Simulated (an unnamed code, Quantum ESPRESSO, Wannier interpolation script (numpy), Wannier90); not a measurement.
# Is honeycomb Sn sheet capped with Cl on both sides topological?

Do the filled bands of honeycomb Sn sheet capped with Cl on both sides carry a topological index?

Main program and level: unnamed code; PBE, plane waves, spinors with spin–orbit coupling.

**1. The structure**

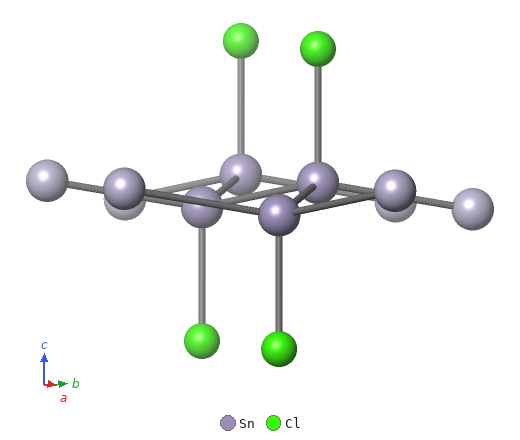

The cell as given, from the side, with the c axis up (tin purple, chlorine green). 2×1×1 cells are drawn. Some periodic images of atoms are drawn too.

The cell holds 4 atoms: 2 Sn and 2 Cl. Its edges and angles: a = 5.021 Å, b = 5.021 Å, c = 18.320 Å, α = 90.0°, β = 90.0°, γ = 120.0°. own sheet built from covalent radii, 13 A of vacuum; start for a relaxation. Vacuum lies along c.

 

**2. Coarse relaxation**

The built sheet is only a guess, so atoms and in-plane cell are relaxed first, cheaply: no spin–orbit coupling and a coarse mesh. The height of the cell is held.

input.yaml reads:

```yaml
crystal:
  lattice:
    - [5.020776, 0.0, 0.0]
    - [-2.510388, 4.348119, 0.0]
    - [0.0, 0.0, 18.32]
  atoms:
    - { symbol: Sn, position: [0.33333333, 0.66666667, 0.51364629] }
    - { symbol: Sn, position: [0.66666667, 0.33333333, 0.48635371] }
    - { symbol: Cl, position: [0.33333333, 0.66666667, 0.64519651] }
    - { symbol: Cl, position: [0.66666667, 0.33333333, 0.35480349] }
kpoints:
  mp_grid: { grid: [4, 4, 1] }
scf:
  occupations: { method: fermi_dirac, width: 0.05 }
  max_iter: 100
hamiltonian:
  xc: pbe
relax:
  adjacent_minimum: "off"
  f_tol: 0.05
  max_steps: 40
  cell: { fix: [c, alpha, beta] }
```

The run is started by

```bash
> dft run input.yaml --threads 4 --pin off --max-ram 10240MiB --backend cpu --events-out ev --progress --plain --runs-dir out
```

Numbers of over 12 decimals in the logs are rounded to 6 here.

Output:

```text
Engine: dft, aarch64-unknown-linux-gnu
Pseudopotentials: kind: paw
Pseudopotential: Sn, paw, valence charge 14, recommended cutoff 420 eV (normal), Sn.paw
Pseudopotential: Cl, paw, valence charge 7, recommended cutoff 420 eV (normal), Cl.paw
Functional definition: PBE
  parameter kappa = 0.804
  parameter beta = 0.066725
  exchange = pbe_x(kappa = kappa, mu = beta*pi^2/3)
[...]
cell:  # Å, volume = 396.9824 Å³
    - [5.002160, 0, 0]
    - [-2.501080, 4.331998, 0]
    - [0, 0, 18.32]
  atoms:
    - { symbol: Sn, position: [0.333333, 0.666667, 0.517251] }
    - { symbol: Sn, position: [0.666667, 0.333333, 0.482749] }
    - { symbol: Cl, position: [0.333333, 0.666667, 0.647264] }
    - { symbol: Cl, position: [0.666667, 0.333333, 0.352736] }
[key lines of the parts left out:]
SCF converged after 5 iterations
Free energy (F): -14209.725028 eV
Fermi energy:    -2.890333 eV
P = ⅓ Tr σ = -0.0441 GPa (-0.441 kbar)
```

Run time: 3.6 s. Hardware: 4 threads of Arm Neoverse V2, shared host; peak memory 0.59 GiB.

The steps of the relaxation:

| step | energy less that of the first step (eV) | largest force component (eV/Å) | pressure (GPa) | volume (Å³) |
| --- | --- | --- | --- | --- |
| 1 | 0.0000 | 0.4597 | -0.13 | 399.94 |
| 2 | 0.0602 | 0.5240 | -0.31 | 398.95 |
| 3 | -0.0201 | 0.1268 | 0.05 | 398.31 |
| 4 | -0.0219 | 0.0253 | -0.04 | 396.98 |
| 5* | -0.0218 | 0.0254 | -0.04 | 396.98 |

Relaxation steps marked * repeat the geometry before them on a plane-wave basis chosen anew for their cell, so energy and pressure can jump there. Relaxation step 2 was tried and not accepted.

The run keeps the 12 symmetry operations that it works with, so distortions that break them were not tested.

| cell as run | before | after | change |
| --- | --- | --- | --- |
| a (Å) | 5.021 | 5.002 | -0.4 % |
| b (Å) | 5.021 | 5.002 | -0.4 % |

The atoms that moved most (Å, along periodic axes as changes of fractional coordinates times the final cell, across vacuum about the mean position):

| atom | dx | dy | dz | length |
| --- | --- | --- | --- | --- |
| Sn2 | 0.000 | 0.000 | -0.066 | 0.066 |
| Sn1 | 0.000 | 0.000 | 0.066 | 0.066 |
| Cl3 | 0.000 | 0.000 | 0.038 | 0.038 |
| Cl4 | 0.000 | 0.000 | -0.038 | 0.038 |

Final coordinates:

```xyz
4
Lattice="5.0022 0.0000 0.0000 -2.5011 4.3320 0.0000 0.0000 0.0000 18.3200" Properties=species:S:1:pos:R:3
Sn    0.0000    2.8880    9.4760
Sn    2.5011    1.4440    8.8440
Cl    0.0000    2.8880   11.8579
Cl    2.5011    1.4440    6.4621
```

**3. Relaxation**

A finer mesh and a tighter force limit carry the relaxation on; a new start also renews the basis for the changed cell.

input.yaml reads:

```yaml
crystal:
  lattice:
    - [5.0021599125, 0.0, 0.0]
    - [-2.5010799563, 4.331997558, 0.0]
    - [0.0, 0.0, 18.32]
  atoms:
    - { symbol: Sn, position: [0.3333333333, 0.6666666667, 0.5172505304] }
    - { symbol: Sn, position: [0.6666666667, 0.3333333333, 0.4827494696] }
    - { symbol: Cl, position: [0.3333333333, 0.6666666667, 0.6472644041] }
    - { symbol: Cl, position: [0.6666666667, 0.3333333333, 0.3527355959] }
kpoints:
  mp_grid: { grid: [6, 6, 1] }
scf:
  occupations: { method: fermi_dirac, width: 0.05 }
  max_iter: 100
hamiltonian:
  xc: pbe
relax:
  adjacent_minimum: "off"
  f_tol: 0.01
  max_steps: 60
  cell: { fix: [c, alpha, beta] }
```

Output:

```text
[...]
Crystal: 4 atoms, lattice volume = 396.982 Å³
Basis set: ecut = 420 eV, 7759 PW (Γ), exchange–correlation on 72×72×250 points (8 copies of the dense FFT grid, shifted against one another)
Bands: 26, of which v1, the nominal top of the filled ones, is band 21 counted from 1 (20 counted from 0)
Symmetry: 12 space group operations
[...]
k-points: 7 of 36
[...]
--- Relaxed structure (4 steps of the walk, 4 accepted, 1 SCFs on fresh bases) ---
[...]
cell:  # Å, volume = 389.1555 Å³
    - [4.952603, 2.8581467837318693e-11, 0]
    - [-2.476302, 4.289080, 0]
    - [0, 0, 18.32]
  atoms:
    - { symbol: Sn, position: [0.333333, 0.666667, 0.518003] }
    - { symbol: Sn, position: [0.666667, 0.333333, 0.481997] }
    - { symbol: Cl, position: [0.333333, 0.666667, 0.647763] }
    - { symbol: Cl, position: [0.666667, 0.333333, 0.352237] }
[key lines of the parts left out:]
SCF converged after 4 iterations
Free energy (F): -14209.775364 eV
Fermi energy:    -2.816352 eV
P = ⅓ Tr σ = -0.0026 GPa (-0.026 kbar)
```

Elapsed: 4.5 s, on 4 threads; peak memory 0.67 GiB; 16 s of CPU time.

Step by step:

| step | energy less that of the first step (eV) | largest force component (eV/Å) | pressure (GPa) | volume (Å³) |
| --- | --- | --- | --- | --- |
| 1 | 0.0000 | 0.0444 | -0.11 | 396.98 |
| 2 | -0.0013 | 0.0654 | -0.10 | 392.29 |
| 3 | -0.0032 | 0.0712 | 0.09 | 386.40 |
| 4 | -0.0041 | 0.0011 | 0.00 | 389.16 |
| 5* | -0.0038 | 0.0011 | 0.00 | 389.16 |

Relaxation steps marked * repeat the geometry before them on a plane-wave basis chosen anew for their cell, so energy and pressure can jump there.

Forces are held to the 12 operations that the run works with; a distortion that breaks them can't arise in this run.

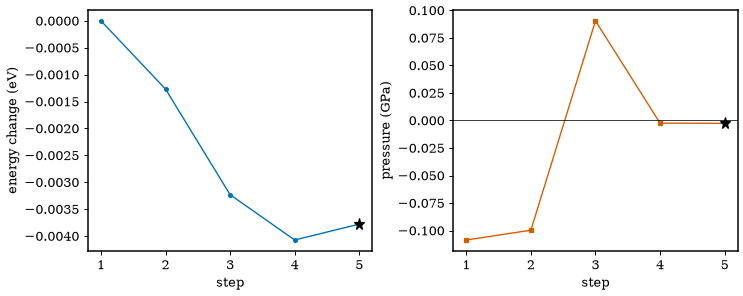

Energy and pressure along the relaxation. Stars mark steps on a basis chosen anew.

| cell as run | before | after | change |
| --- | --- | --- | --- |
| a (Å) | 5.002 | 4.953 | -1.0 % |
| b (Å) | 5.002 | 4.953 | -1.0 % |

The atoms that moved most (Å, along periodic axes as changes of fractional coordinates times the final cell, across vacuum about the mean position):

| atom | dx | dy | dz | length |
| --- | --- | --- | --- | --- |
| Sn1 | 0.000 | 0.000 | 0.014 | 0.014 |
| Sn2 | 0.000 | 0.000 | -0.014 | 0.014 |
| Cl4 | 0.000 | 0.000 | -0.009 | 0.009 |
| Cl3 | 0.000 | 0.000 | 0.009 | 0.009 |

The relaxations use PAW potentials, the runs below norm-conserving ones.

**4. SCF on spinors, the unnamed code**

Spin–orbit coupling can change the order of the bands, so the run uses two-component states.

input.yaml reads:

```yaml
crystal:
  lattice:
    - [4.9526033823, 0.0, 0.0]
    - [-2.4763016911, 4.2890803439, 0.0]
    - [0.0, 0.0, 18.32]
  atoms:
    - { symbol: Sn, position: [0.3333333333, 0.6666666667, 0.5180032775] }
    - { symbol: Sn, position: [0.6666666667, 0.3333333333, 0.4819967225] }
    - { symbol: Cl, position: [0.3333333333, 0.6666666667, 0.6477627444] }
    - { symbol: Cl, position: [0.6666666667, 0.3333333333, 0.3522372556] }
kpoints:
  mp_grid: { grid: [5, 5, 1] }
  band_path:
    path:
      - [0.0, 0.0, 0.0]
      - [0.5, 0.0, 0.0]
      - [0.3333333333, 0.3333333333, 0.0]
      - [0.0, 0.0, 0.0]
    npoints: 15
scf:
  occupations: { method: fermi_dirac, width: 0.05 }
  n_extra_bands: 12
  max_iter: 120
hamiltonian:
  xc: pbe
  pseudopotentials: { kind: nc_fr }
magnetization:
  noncollinear: true
  spin_orbit: true
basis:
  ecutwfc: 780.0
output:
  write_bands: true
  eigenvalues: true
checkpoint:
  write: ck
```

Output:

```text
Warning: basis.ecutwfc = 780 eV is below the records' recommended 979.609905 eV, and the density's cutoff is lower with it unless basis.ecutrho_ratio is high enough to keep the records' density cutoff: compare with a run at a higher cutoff
[...]
k-point 0: bands = [... 38 lower, -3.4438, -3.4438, -2.9540, -2.9540, -2.5975, -2.5975, -0.7881, -0.7881, ... 8 higher]
  k-point 1: bands = [... 38 lower, -4.3955, -4.3955, -3.1116, -3.1116, -1.5842, -1.5842, -0.5242, -0.5242, ... 8 higher]
  k-point 2: bands = [... 38 lower, -4.7638, -4.7638, -3.4514, -3.4514, -1.5492, -1.5492, 0.0905, 0.0905, ... 8 higher]
  k-point 4: bands = [... 38 lower, -4.7955, -4.7955, -3.9169, -3.9169, -0.2234, -0.2234, 0.5292, 0.5292, ... 8 higher]
[key lines of the parts left out:]
SCF converged after 8 iterations
Magnetization: |M| = 0.0000 μB,  M = (+0.0000, +0.0000, +0.0000) μB
Free energy (F): -5182.939712 eV
Fermi energy:    -2.769748 eV
```

It took 84 s on 4 threads; peak memory 3.8 GiB; 5.6 min of CPU time.

Numbers from this step:

```yaml
fermi_energy: -2.770 eV
gap_the_smaller_of_mesh_and_path: 0.274 eV
```

The run, held to time reversal, converged; its Fermi energy lies at -2.77 eV on this program's zero.

The cutoff lies under the one recommended for these potentials, to save time; total energies need not be converged at it.

**5. Topological invariants**

The run restarts from the converged density, follows the filled states over planes of the zone, and reads parities where the symmetry of the state allows it.

input.yaml, the sections that differ from step 4:

```yaml
kpoints:
  mp_grid: { grid: [5, 5, 1] }
checkpoint:
  read: ck
output:
  topological_invariants: true
# crystal, scf, hamiltonian, magnetization, basis: as in step 4
```

Output:

```text
[...]
Crystal: 4 atoms, lattice volume = 389.156 Å³
Basis set: ecut = 780 eV, 19319 PW (Γ)
Bands: 54, of which v1, the nominal top of the filled ones, is band 42 counted from 1 (41 counted from 0)
Symmetry: 12 space group operations + 12 with time reversal
[...]
k-points: 5 of 25
[...]
--- Topological invariants of the lowest 42 bands, as many as the electrons (of this functional, at the state reached) ---
  two sampled axes: the sheet's index is ν = 1
  bands 42 and 43 are separated throughout the plane, as estimated from the states at the SCF's k-points
  smallest direct gap kept (no minimum is searched for): 0.3494 eV, known to 1.6e-3 eV, at k = (0.0250, 0.9750, 0.0000) in reciprocal vectors
  plane       ν
  k3 = 0      1
[key lines of the parts left out:]
Converged-ψ floor refinement (derivative, response, wavefunction or occupation consumer): ⟨swp⟩=7.8  Hψ=1316  notcnv=0
SCF converged after 3 iterations
Magnetization: |M| = 0.0000 μB,  M = (+0.0000, +0.0000, +0.0000) μB
Free energy (F): -5182.939712 eV
Fermi energy:    -2.769667 eV
```

Wall time 51 s (4 threads); peak memory 2.7 GiB; 3.2 min of CPU time.

Planes of the zone:

| normal | place | result |
| --- | --- | --- |
| b3 | centre | ν = 1 |

Odd-parity filled bands at the time-reversal-invariant points:

| k | odd bands |
| --- | --- |
| (0.0, 0.0, 0.0) | 20 |
| (0.0, 0.5, 0.0) | 22 |
| (0.5, 0.0, 0.0) | 22 |
| (0.5, 0.5, 0.0) | 22 |

The Z₂ index is 1: the filled bands are those of a quantum spin Hall system, with protected edge states across the direct gap.

**6. Results**

```
direct gap between filled and empty bands : open
Z₂ index of the sheet                     : 1
```

The Z₂ index is 1: the filled bands are those of a quantum spin Hall system, with protected edge states across the direct gap. Semilocal functionals can invert narrow gaps falsely.

[Logs and program files are shortened in this print: banners, set-up blocks, solver, clock and traceback lines can be left out without a mark of their own.]

[Logs are printed without paths, hosts, clocks, repeated set-up lines and the standing remarks that a program may print on its own settings, such as how far it seeks lower states.]

[Hosts, paths, dates, database ids (printed as entryN), source tags and the programs' standing remarks are cut or masked in the printed files.]

[Where a cell is said to come from a database of computed structures, the database is the Materials Project.]

[Lattice constants of own cells that a recipe calls measured were typed without a cited source.]

[This study's Quantum ESPRESSO runs used version 7.5.]
